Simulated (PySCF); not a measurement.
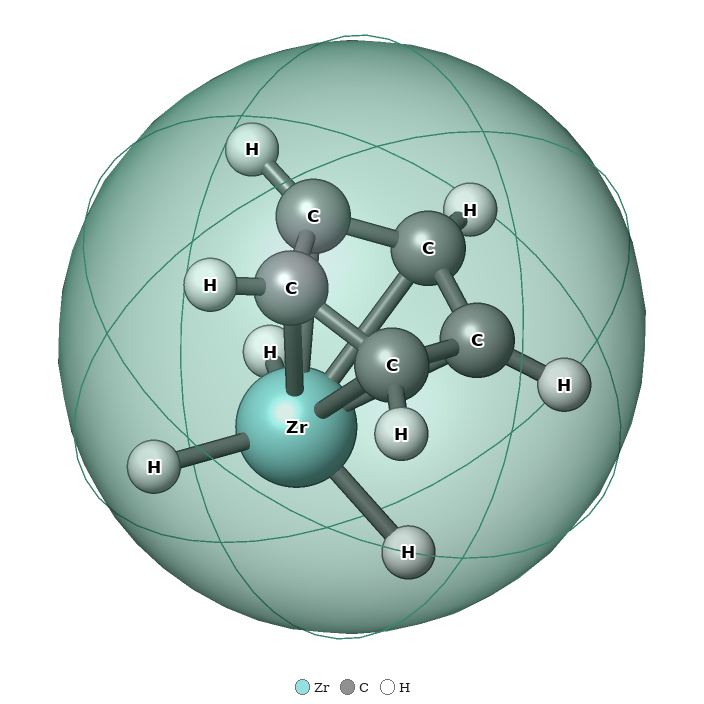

The ellipsoid shows the static dipole polarisability: its half-axes are proportional to the principal values. The species is neutral and a spin singlet. The geometry was computed by an optimisation with PBE0-D3(BJ)/def2-SVP. No frequency run is at hand to confirm it as a minimum. Method: B3LYP/def2-SVPD, core potentials on Zr (PySCF 2.14.0).

> How large and how anisotropic is the polarisability?

Principal values 97.5, 97.7, 100.8 bohr³; mean 98.7 bohr³ (14.62 Å³); anisotropy 3.2 bohr³, so the longest axis is 1.03 times the shortest.

The TDDFT B3LYP/def2-SVPD run behind this (14 atoms in its input) took 3.3 min of wall time on one thread of Intel Xeon 6975P-C, with a peak memory of 1 GiB. The host was shared with other jobs.
